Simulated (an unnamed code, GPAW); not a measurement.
## Optical response of SiSO (model structure)

Aim: the dielectric function of SiSO (model structure), and the optical constants that follow from it. The cell was made here by substitution or stacking, whether or not such a phase is known. It was built so: All C replaced by Si in the R3m structure of CSO. The cell is first relaxed with the unnamed code.

Main program and level: GPAW 26.7.0; DFT, RPBE, plane-wave PAW (GPAW data sets), scalar-relativistic, RPA, optical limit.

**1. Set-up**

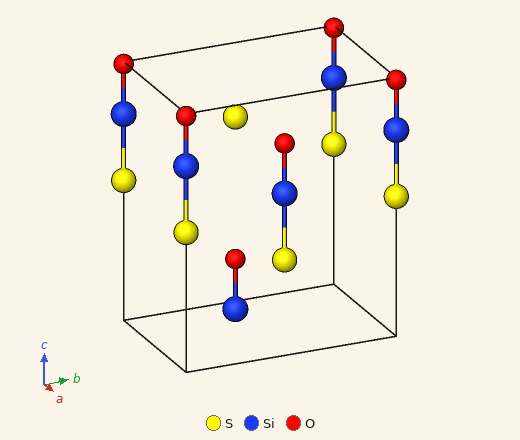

The starting structure, seen slightly off an axis (sulfur yellow, silicon blue, oxygen red). This picture shows the conventional cell, with its axes. Bonds to atoms that aren't drawn are left out. Some periodic images of atoms are drawn too.

**2. Relaxation**

The structure was built or cut out here, so it is relaxed before any spectrum is computed.

This step: DFT, RPBE, plane-wave PAW, default files, scalar-relativistic, relaxation (unnamed code).

Input file input.yaml:

```yaml
crystal:
  lattice:
    - [3.7140726463, 2.1443208421, 2.28157977]
    - [-3.7140726463, 2.1443208421, 2.28157977]
    - [0.0, -4.2886416843, 2.28157977]
  atoms:
    - { symbol: S, position: [0.541004, 0.541004, 0.541004] }
    - { symbol: Si, position: [0.797703, 0.797703, 0.797703] }
    - { symbol: O, position: [0.991493, 0.991493, 0.991493] }
kpoints:
  mp_grid: { grid: [5, 5, 5] }
scf:
  occupations: { method: fermi_dirac, width: 0.05 }
hamiltonian:
  xc: rpbe
output:
  forces: true
  stress: true
  write_density: true
  write_potential: true
  elf: true
  volumetric_format: npy
relax:
  f_tol: 0.02
  max_steps: 50
  cell: {}
```

Started as:

```bash
dft run input.yaml --threads 1 --pin off --max-ram 4096MiB --backend cpu --events-out ev --progress --plain --runs-dir out
```

Numbers of over 12 decimals in the logs are rounded to 6 here.

What it wrote:

```text
Engine: dft, aarch64-unknown-linux-gnu
Pseudopotentials: kind: paw
Pseudopotential: S, paw, valence charge 6, recommended cutoff 420 eV (normal), S.paw
Pseudopotential: Si, paw, valence charge 4, recommended cutoff 420 eV (normal), Si.paw
Pseudopotential: O, paw, valence charge 6, recommended cutoff 420 eV (normal), O.paw
Functional definition: RPBE
  parameter kappa = 0.804
  parameter beta = 0.066725
  exchange = rpbe_x(kappa = kappa, mu = beta*pi^2/3)
  correlation = pbe_c(beta = beta)
Crystal: 3 atoms, lattice volume = 109.025 Å³
Basis set: ecut = 420 eV, 2113 PW (Γ), exchange–correlation on 72×72×72 points (8 copies of the dense FFT grid, shifted against one another)
Bands: 12, of which v1, the nominal top of the filled ones, is band 8 counted from 1 (7 counted from 0)
Symmetry: 6 space group operations
Space group: R3m (ITA 160), of the structure as read, at distance tolerance 4.8e-5 Å
k-points: 19 of 125 (time reversal used)
Non-local potential: S, projectors of the file, l = 0: 2, l = 1: 2, l = 2: 2
Non-local potential: Si, projectors of the file, l = 0: 2, l = 1: 2, l = 2: 2
Non-local potential: O, projectors of the file, l = 0: 2, l = 1: 2, l = 2: 1
PAW form: soft (Blöchl's): semilocal exchange-correlation on the pseudo side does not see the compensation charge
PAW frozen core: S, regenerated for the run's functional, and the local potential with it (the file was generated under x = pbe(κ = 0.804, μ = 0.219515), c = pbe(β = 0.066725))
PAW frozen core: Si, regenerated for the run's functional, and the local potential with it (the file was generated under x = pbe(κ = 0.804, μ = 0.219515), c = pbe(β = 0.066725))
PAW frozen core: O, regenerated for the run's functional, and the local potential with it (the file was generated under x = pbe(κ = 0.804, μ = 0.219515), c = pbe(β = 0.066725))
PAW one-centre angular grid: S, 110 points (default); XC on 64 Gauss nodes
PAW one-centre angular grid: Si, 110 points (default); XC on 64 Gauss nodes
PAW one-centre angular grid: O, 110 points (default); XC on 64 Gauss nodes
Initial density: superposition of atomic densities (neutral atoms: chi_scale 0, normalization atom), corrected by the library's trained network
Initial wavefunctions: pseudopotential atomic-orbital guess
Functional: x = rpbe, c = pbe(β = 0.066725)
SCF iter   1: F=—  HF=-2110.564557 eV  |F-HF|=—  |Δ(HF+E_count)|=         —  Δρ=7.51e-3  dr2=4.98e-2  ethr=1.77e-3  ⟨swp⟩=7.5  Hψ=1948  notcnv=0
preconditioner: auto → none  [insulator: Δε(μ)=3.739 eV  Ē_g=9.631 eV  σ=0.050 eV  W_gap=1.00  n_scr=12 (ndim 8)  ℏωp=13.3 eV  f_vac=0.276  D(μ)=0.00/eV (n_scr^D=0)  ε∞_Penn≈2.9]
SCF iter   2: F=—  HF=-2110.549825 eV  |F-HF|=—  |Δ(HF+E_count)|=   1.47e-2  Δρ=4.67e-3  dr2=1.39e-2  ethr=3.11e-4  ⟨swp⟩=2.9  Hψ=612  notcnv=0
SCF iter   3: F=—  HF=-2110.547971 eV  |F-HF|=—  |Δ(HF+E_count)|=   1.85e-3  Δρ=2.17e-3  dr2=4.10e-3  ethr=8.67e-5  ⟨swp⟩=2.0  Hψ=456  notcnv=0
SCF iter   4: F=—  HF=-2110.548172 eV  |F-HF|=—  |Δ(HF+E_count)|=   2.01e-4  Δρ=9.08e-4  dr2=9.98e-4  ethr=2.56e-5  ⟨swp⟩=2.7  Hψ=402  notcnv=0
SCF iter   5: F=—  HF=-2110.548183 eV  |F-HF|=—  |Δ(HF+E_count)|=   1.10e-5  Δρ=2.35e-4  dr2=3.94e-5  ethr=6.24e-6  ⟨swp⟩=2.1  Hψ=354  notcnv=0
SCF iter   6: F=—  HF=-2110.548209 eV  |F-HF|=—  |Δ(HF+E_count)|=   2.61e-5  Δρ=5.03e-5  dr2=1.82e-6  ethr=2.46e-7  ⟨swp⟩=2.0  Hψ=337  notcnv=0
SCF iter   7: F=—  HF=-2110.548212 eV  |F-HF|=—  |Δ(HF+E_count)|=   3.22e-6  Δρ=1.52e-5  dr2=1.13e-7  ethr=1.14e-8  ⟨swp⟩=2.0  Hψ=349  notcnv=0
SCF iter   8: F=-2110.548212 eV  HF=-2110.548212 eV  |F-HF|=6.81e-9  |Δ(HF+E_count)|=   2.78e-7  Δρ=1.86e-6  dr2=2.28e-9  ethr=6.25e-10  ⟨swp⟩=9.0  Hψ=1430  notcnv=0
SCF 1 converged in 8 iterations: F = -2110.548212 eV  dr2 = 2.28e-9
  greatest PAW one-centre occupation: 0.895 electrons in one spin orbital (limit 2), on the O atom at site 2 (counted from 0), in its partial waves of l = 0
relax step   1: F+E_penalty+E_count = -2110.54821217 eV  Δ(F+E_penalty+E_count) = +0.000e0 eV  max|allowed force component| = 1.998e1 eV/Å  Δτ_max = 0.0000 Å  P = +20.150 GPa  Ω = 109.025 Å³  (8 SCF iters, dr2 threshold 1.00e-7 eV, accepted)
Crystal: 3 atoms, lattice volume = 109.511 Å³
Initial density: handed on by an earlier stage of this run
Initial wavefunctions: those handed on with the density
SCF iter   1: F=—  HF=-2112.726795 eV  |F-HF|=—  |Δ(HF+E_count)|=         —  Δρ=2.06e-2  dr2=5.28e-1  ethr=3.10e-3  ⟨swp⟩=7.0  Hψ=1544  notcnv=0
preconditioner: auto → none  [insulator: Δε(μ)=3.054 eV  Ē_g=8.748 eV  σ=0.050 eV  W_gap=1.00  n_scr=12 (ndim 8)  ℏωp=13.3 eV  f_vac=0.256  D(μ)=0.00/eV (n_scr^D=0)  ε∞_Penn≈3.3]
SCF iter   2: F=—  HF=-2112.625966 eV  |F-HF|=—  |Δ(HF+E_count)|=   1.01e-1  Δρ=1.48e-2  dr2=2.78e-1  ethr=3.10e-3  ⟨swp⟩=3.0  Hψ=656  notcnv=0
SCF iter   3: F=—  HF=-2112.569964 eV  |F-HF|=—  |Δ(HF+E_count)|=   5.60e-2  Δρ=5.50e-3  dr2=2.80e-2  ethr=1.74e-3  ⟨swp⟩=3.0  Hψ=442  notcnv=0
SCF iter   4: F=—  HF=-2112.564463 eV  |F-HF|=—  |Δ(HF+E_count)|=   5.50e-3  Δρ=1.85e-3  dr2=2.60e-3  ethr=1.75e-4  ⟨swp⟩=3.0  Hψ=575  notcnv=0
SCF iter   5: F=—  HF=-2112.564102 eV  |F-HF|=—  |Δ(HF+E_count)|=   3.61e-4  Δρ=6.07e-4  dr2=3.03e-4  ethr=1.62e-5  ⟨swp⟩=2.1  Hψ=381  notcnv=0
SCF iter   6: F=—  HF=-2112.564105 eV  |F-HF|=—  |Δ(HF+E_count)|=   2.73e-6  Δρ=1.95e-4  dr2=1.70e-5  ethr=1.89e-6  ⟨swp⟩=2.0  Hψ=380  notcnv=0
SCF iter   7: F=—  HF=-2112.564112 eV  |F-HF|=—  |Δ(HF+E_count)|=   7.37e-6  Δρ=2.75e-5  dr2=3.84e-7  ethr=1.06e-7  ⟨swp⟩=3.0  Hψ=411  notcnv=0
SCF iter   8: F=-2112.564112 eV  HF=-2112.564112 eV  |F-HF|=9.31e-9  |Δ(HF+E_count)|=   1.54e-7  Δρ=5.90e-6  dr2=1.06e-8  ethr=1.87e-9  ⟨swp⟩=8.8  Hψ=1382  notcnv=0
SCF 2 converged in 8 iterations: F = -2112.564112 eV  dr2 = 1.06e-8
  greatest PAW one-centre occupation: 0.888 electrons in one spin orbital (limit 2), on the O atom at site 2 (counted from 0), in its partial waves of l = 0
relax step   2: F+E_penalty+E_count = -2112.56411246 eV  Δ(F+E_penalty+E_count) = -2.016e0 eV  max|allowed force component| = 7.046e0 eV/Å  Δτ_max = 0.1319 Å  P = +5.597 GPa  Ω = 109.511 Å³  energy of the carried Pulay correction = -2.800e-4 eV  (8 SCF iters, dr2 threshold 3.00e-7 eV, accepted)
Crystal: 3 atoms, lattice volume = 113.679 Å³
Basis set: ecut = 420 eV, 2205 PW (Γ), exchange–correlation on 72×72×72 points (8 copies of the dense FFT grid, shifted against one another)
iter 1 solved again at ethr=1.18e-3 eV; its pass at ethr=3.10e-3 eV (dr2=1.88e-1 eV) is discarded
[...]
relax step   5: F+E_penalty+E_count = -2112.89591741 eV  Δ(F+E_penalty+E_count) = -3.525e-3 eV  max|allowed force component| = 4.385e-2 eV/Å  Δτ_max = 0.0081 Å  P = -0.039 GPa  Ω = 111.218 Å³  energy of the carried Pulay correction = -1.253e-3 eV  (6 SCF iters, dr2 threshold 3.00e-7 eV, accepted)
relax step   6: F+E_penalty+E_count = -2112.89688296 eV  Δ(F+E_penalty+E_count) = -9.655e-4 eV  max|allowed force component| = 4.940e-2 eV/Å  Δτ_max = 0.0049 Å  P = -0.066 GPa  Ω = 110.206 Å³  energy of the carried Pulay correction = -6.782e-4 eV  (6 SCF iters, dr2 threshold 1.20e-7 eV, accepted)
relax step   7: F+E_penalty+E_count = -2112.89810467 eV  Δ(F+E_penalty+E_count) = -1.222e-3 eV  max|allowed force component| = 7.663e-2 eV/Å  Δτ_max = 0.0067 Å  P = -0.052 GPa  Ω = 108.636 Å³  energy of the carried Pulay correction = +2.254e-4 eV  (6 SCF iters, dr2 threshold 1.53e-7 eV, accepted)
relax step   8: F+E_penalty+E_count = -2112.89841725 eV  Δ(F+E_penalty+E_count) = -3.126e-4 eV  max|allowed force component| = 3.811e-2 eV/Å  Δτ_max = 0.0008 Å  P = -0.038 GPa  Ω = 108.266 Å³  energy of the carried Pulay correction = +4.400e-4 eV  (5 SCF iters, dr2 threshold 3.00e-7 eV, accepted)
relax step   9: F+E_penalty+E_count = -2112.89923861 eV  Δ(F+E_penalty+E_count) = -8.214e-4 eV  max|allowed force component| = 1.926e-2 eV/Å  Δτ_max = 0.0022 Å  P = +0.014 GPa  Ω = 107.077 Å³  energy of the carried Pulay correction = +1.135e-3 eV  (6 SCF iters, dr2 threshold 9.08e-8 eV, accepted)
relax step  10: F+E_penalty+E_count = -2112.89933269 eV  Δ(F+E_penalty+E_count) = -9.408e-5 eV  max|allowed force component| = 1.373e-2 eV/Å  Δτ_max = 0.0000 Å  P = +0.012 GPa  Ω = 107.077 Å³  stress off target by 1.06e-1 GPa  SCF on the basis re-selected at this cell (its energy is not comparable with the rows above)  (7 SCF iters)
relax step  11: F+E_penalty+E_count = -2112.90104840 eV  Δ(F+E_penalty+E_count) = -1.716e-3 eV  max|allowed force component| = 9.037e-2 eV/Å  Δτ_max = 0.0100 Å  P = +0.069 GPa  Ω = 105.274 Å³  energy of the carried Pulay correction = +1.258e-3 eV  (7 SCF iters, dr2 threshold 2.80e-8 eV, accepted)
relax step  12: F+E_penalty+E_count = -2112.90109983 eV  Δ(F+E_penalty+E_count) = -5.144e-5 eV  max|allowed force component| = 7.037e-2 eV/Å  Δτ_max = 0.0066 Å  P = +0.050 GPa  Ω = 105.505 Å³  energy of the carried Pulay correction = +1.150e-3 eV  (5 SCF iters, dr2 threshold 3.00e-7 eV, accepted)
relax step  13: F+E_penalty+E_count = -2112.90103035 eV  Δ(F+E_penalty+E_count) = +6.948e-5 eV  max|allowed force component| = 1.650e-3 eV/Å  Δτ_max = 0.0050 Å  P = +0.006 GPa  Ω = 105.813 Å³  energy of the carried Pulay correction = +9.824e-4 eV  (5 SCF iters, dr2 threshold 3.00e-7 eV, accepted)
relax step  14: F+E_penalty+E_count = -2112.90098987 eV  Δ(F+E_penalty+E_count) = +4.048e-5 eV  max|allowed force component| = 7.897e-3 eV/Å  Δτ_max = 0.0044 Å  P = +0.003 GPa  Ω = 105.951 Å³  energy of the carried Pulay correction = +9.217e-4 eV  (8 SCF iters, accepted)
Basis set: ecut = 420 eV, 2037 PW (Γ), exchange–correlation on 64×64×64 points (8 copies of the dense FFT grid, shifted against one another)
iter 1 solved again at ethr=9.33e-7 eV; its pass at ethr=3.10e-3 eV (dr2=1.49e-4 eV) is discarded
SCF iter   1: F=—  HF=-2112.900177 eV  |F-HF|=—  |Δ(HF+E_count)|=         —  Δρ=7.23e-5  dr2=6.06e-7  ethr=9.33e-7  ⟨swp⟩=3.6  Hψ=2572  notcnv=0
preconditioner: auto → none  [insulator: Δε(μ)=2.693 eV  Ē_g=8.570 eV  σ=0.050 eV  W_gap=1.00  n_scr=12 (ndim 8)  ℏωp=13.5 eV  f_vac=0.201  D(μ)=0.00/eV (n_scr^D=0)  ε∞_Penn≈3.5]
SCF iter   2: F=—  HF=-2112.900319 eV  |F-HF|=—  |Δ(HF+E_count)|=   1.42e-4  Δρ=3.64e-5  dr2=3.03e-7  ethr=3.79e-9  ⟨swp⟩=2.0  Hψ=380  notcnv=0
SCF iter   3: F=—  HF=-2112.900353 eV  |F-HF|=—  |Δ(HF+E_count)|=   3.34e-5  Δρ=2.47e-5  dr2=4.63e-7  ethr=1.90e-9  ⟨swp⟩=2.0  Hψ=375  notcnv=0
SCF iter   4: F=—  HF=-2112.900360 eV  |F-HF|=—  |Δ(HF+E_count)|=   7.27e-6  Δρ=3.01e-6  dr2=2.24e-9  ethr=1.90e-9  ⟨swp⟩=2.1  Hψ=353  notcnv=0
SCF iter   5: F=—  HF=-2112.900360 eV  |F-HF|=—  |Δ(HF+E_count)|=   1.72e-7  Δρ=1.18e-6  dr2=3.54e-10  ethr=1.40e-11  ⟨swp⟩=2.1  Hψ=354  notcnv=0
SCF iter   6: F=—  HF=-2112.900360 eV  |F-HF|=—  |Δ(HF+E_count)|=   1.74e-8  Δρ=1.68e-7  dr2=4.78e-11  ethr=2.21e-12  ⟨swp⟩=2.0  Hψ=380  notcnv=0
SCF iter   7: F=-2112.900360 eV  HF=-2112.900360 eV  |F-HF|=1.36e-11  |Δ(HF+E_count)|=  1.59e-11  Δρ=8.04e-8  dr2=1.01e-11  ethr=1.00e-12  ⟨swp⟩=7.0  Hψ=1322  notcnv=0
SCF 15 converged in 7 iterations: F = -2112.900360 eV  dr2 = 1.01e-11
relax step  15: F+E_penalty+E_count = -2112.90036031 eV  Δ(F+E_penalty+E_count) = +6.296e-4 eV  max|allowed force component| = 9.276e-3 eV/Å  Δτ_max = 0.0000 Å  P = -0.009 GPa  Ω = 105.951 Å³  stress off target by 2.29e-2 GPa  SCF on the basis re-selected at this cell (its energy is not comparable with the rows above)  (7 SCF iters)
basis re-selected at this cell: Δ(F+E_penalty+E_count) = +6.296e-4 eV, ΔP = -0.012 GPa vs the last step (what re-selecting the basis moved, of the pressure what is left beyond the Pulay correction that the steps carried, after the strain that the cell walked since its last selection, with what the two solves' SCF thresholds leave and, on support functions, any second-order correction that the steps lacked; it is no measure of the basis error at this ecutwfc). The dense FFT grid was sized anew with the basis: this SCF ran on 32×32×32 points, the steps before it on 36×36×36, so part of this shift can come from that change (see relax.cell in the input reference). [rest of the remark cut]
SCF converged after 7 iterations
Free energy (F): -2112.900360 eV
Harris-Foulkes:  -2112.900360 eV  (|F-HF|=1.36e-11)
Internal energy: -2112.900360 eV  (E = F + TS)
E sigma→0 (E₀):  -2112.900360 eV
Fermi energy:    -0.774475 eV
--- Per-component energies (eV) ---
  E_band       = -110.838822
  E_kinetic    = 317.129341
  E_local      = -904.649944  (includes V_loc(G=0)·N_el)
  E_nonlocal   = 101.124411
  E_hartree    = 320.494332
  E_xc         = -224.179285
  E_vxc        = -224.085593  (∫ρ·V_xc dr)
  E_paw        = -1278.090209  (= ΣΔE_a)
  E_vpaw       = -41.348050  (= ΣTr[D̂ρ^β])
  E_aug_tail   = 0.002360  (compensation charges beyond the density's cutoff)
  E_ewald      = -444.649915
  E_core_change = -0.081453  (= ΣΔE_core)
  E_smearing   = -0.000000  (= −TS)
  E_closure    = 0.000000  (closes the sum)
  Σ components = -2112.900360   (vs F -2112.900360, Δ=0.00e0)
--- Forces (eV/Å), atoms counted from 1 ---
  atom   1  S     -0.00000000     0.00000000    -0.00370725
  atom   2  Si    -0.00000000    -0.00000000     0.00927574
  atom   3  O      0.00000000     0.00000000    -0.00556820
  max |Σ_I F_I| component: 2.94e-7 eV/Å
--- Stress (GPa, compression-positive) ---
       -0.022917       0.000000      -0.000000
        0.000000      -0.022917      -0.000000
       -0.000000      -0.000000       0.017650
  P = ⅓ Tr σ = -0.0094 GPa (-0.094 kbar)
--- Band table (eV; the first three rows and the last of 19) ---
  k-point 0: bands = [... 4 lower, -3.4321, -3.4321, -2.2904, -2.2904, 0.4829, 2.4484, 2.4484, 6.3617]
  k-point 1: bands = [... 4 lower, -3.5497, -3.4362, -2.3729, -2.2597, 0.8171, 2.4971, 2.6948, 6.3151]
  k-point 2: bands = [... 4 lower, -3.7087, -3.4423, -2.4764, -2.2100, 1.3459, 2.5824, 3.0447, 6.4175]
  k-point 18: bands = [... 4 lower, -3.8401, -3.8107, -2.4948, -2.4519, 1.8233, 3.1656, 3.1750, 6.7132]
--- Relaxed structure (13 steps of the walk, 13 accepted, 2 SCFs on fresh bases) ---
  F+E_penalty+E_count = -2112.90036031 eV   max|allowed force component| = 9.276e-3 eV/Å   (the final SCF, on the basis selected at the relaxed cell)
  cell:  # Å, volume = 105.9505 Å³
    - [3.556205, 2.053176, 2.418460]
    - [-3.556205, 2.053176, 2.418460]
    - [0, -4.106352, 2.418460]
  atoms:
    - { symbol: S, position: [0.527759, 0.527759, 0.527759] }
    - { symbol: Si, position: [0.795635, 0.795635, 0.795635] }
    - { symbol: O, position: [1.006807, 1.006807, 1.006807] }
```

Elapsed: 49 s, on 1 thread of Arm Neoverse V1, shared host; peak memory 0.36 GiB.

Relaxation path:

```
step  energy less that of the first step (eV)  largest force component (eV/Å)  pressure (GPa)  volume (Å³)
   1                                   0.0000                         19.9846           20.15       109.03
   2                                  -2.0159                          7.0459            5.60       109.51
   3                                  -2.2988                          2.4282            1.46       113.68
   4                                  -2.3442                          0.5233            0.22       112.42
   5                                  -2.3477                          0.0439           -0.04       111.22
   6                                  -2.3487                          0.0494           -0.07       110.21
   7                                  -2.3499                          0.0766           -0.05       108.64
   8                                  -2.3502                          0.0381           -0.04       108.27
   9                                  -2.3510                          0.0193            0.01       107.08
 10*                                  -2.3511                          0.0137            0.01       107.08
  11                                  -2.3528                          0.0904            0.07       105.27
  12                                  -2.3529                          0.0704            0.05       105.51
  13                                  -2.3528                          0.0016            0.01       105.81
  14                                  -2.3528                          0.0079            0.00       105.95
 15*                                  -2.3521                          0.0093           -0.01       105.95
```

Relaxation steps marked * repeat the geometry before them on a plane-wave basis chosen anew for their cell, so energy and pressure can jump there.

The run keeps the 6 symmetry operations that it works with, so distortions that break them were not tested.

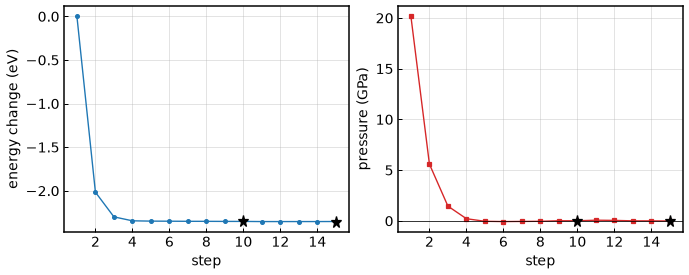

Energy and pressure along the relaxation. Stars mark steps on a basis chosen anew.

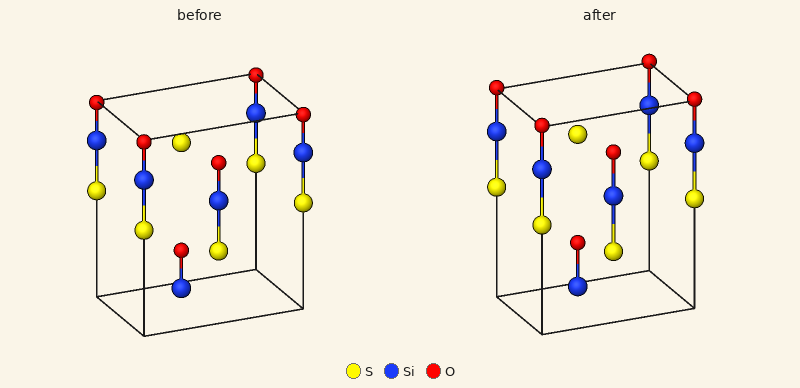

Before and after, at one scale. Bonds to atoms that aren't drawn are left out.

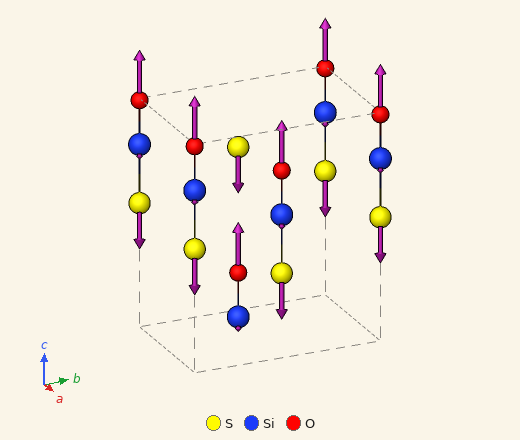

Displacements in the relaxation, exaggerated, measured against the changing cell; the longest in the cell stands for 0.11 Å. Bonds to atoms that aren't drawn are left out. Some periodic images of atoms are drawn too.

```
conventional cell, symmetrised  before  after  change
                         a (Å)   7.428  7.112  -4.3 %
                         b (Å)   7.428  7.112  -4.3 %
                         c (Å)   6.845  7.255  +6.0 %
              volume (Å³/atom)   36.34  35.32  -2.8 %
```

The atoms that moved most (Å, as changes of fractional coordinates times the final cell):

```
atom     dx     dy      dz  length
  O3  0.000  0.000   0.111   0.111
  S1  0.000  0.000  -0.096   0.096
 Si2  0.000  0.000  -0.015   0.015
```

The relaxed structure:

```
S Si O
1.0
     3.55621    2.05318    2.41846
    -3.55621    2.05318    2.41846
     0.00000   -4.10635    2.41846
S Si O
1 1 1
Direct
  0.52776 0.52776 0.52776
  0.79563 0.79563 0.79563
  0.00681 0.00681 0.00681
```

The relaxation ends with a largest force component of 0.0093 eV/Å and a pressure of -0.01 GPa.

[end of part 1 of 3]

[Machine, clock and banner lines and Python warnings are left out of the logs.]

[Logs are printed without paths, hosts, clocks, repeated set-up lines and the standing remarks that a program may print on its own settings, such as how far it seeks lower states.]

[Hosts, paths, dates, database ids (printed as entryN), source tags and the programs' standing remarks are cut or masked in the printed files.]
